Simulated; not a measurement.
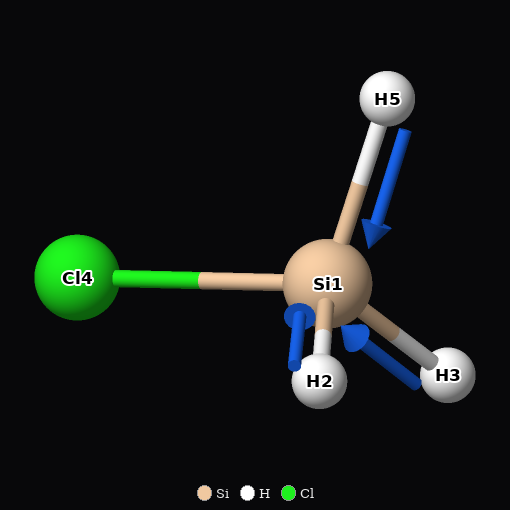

The arrows show one normal mode. Harmonic vibrations computed with RKS PBE0-D4/def2-TZVP at a stationary point of the same level.

What kind of motion is it?

Mostly in-phase stretching of 3 Si–H bonds.

At what wavenumber does it lie?

2248 cm⁻¹; it is mode 7 of 9 counted from the lowest.

Time and hardware: the PBE0-D4/def2-TZVP vibrational analysis behind this (5 atoms in its input) took 7 s of wall time on 4 threads (processor not recorded). The program was a development build.
